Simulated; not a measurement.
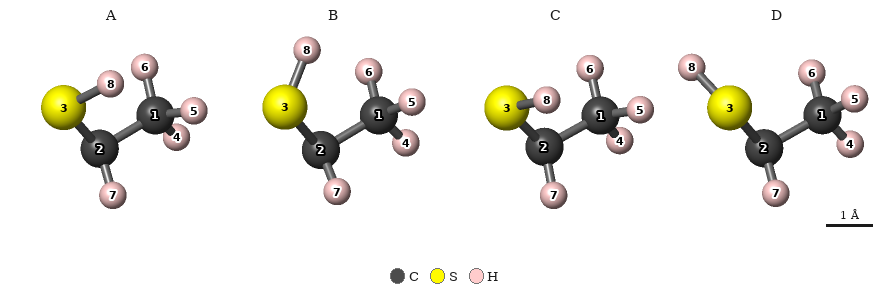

4 geometries from a converged minimum-energy path of C$_{2}$H$_{5}$S (charge −1), shuffled. Style: ball-and-stick. Shown at a tilt.

All numbers below come from an electronic-structure code, RKS B3LYP-D4/def2-SVP. Settings: 5 movable images; climbing image; force threshold 0.05 eV/Å; iteration limit 60; starting path by image-dependent pair potential.

### Which of them lies highest in energy?

B. In order along the path, whose images run from 0 to 6: D (image 1, +0.061 eV), B (image 3, +0.294 eV), A (image 5, −0.191 eV), C (image 6, −0.266 eV). The motion is a rotation about the C2–S3 bond by about 170°. No bond forms or breaks between the ends. Among the angles between lasting bonds that change up to the highest image: S3–C2–H7 108.2° → 98.2°, C1–C2–H7 112.3° → 105.0°.

Limits of the set-up: the basis has no diffuse functions, which an anion needs.

Wall times: B3LYP-D4/def2-SVP vibrational analysis, 68 s; B3LYP-D4/def2-SVP path search (8 atoms), 1.9 min. They ran on one thread of Arm Neoverse V1. Each time covers all that its run computed. The hosts were shared, and the program was a development build.
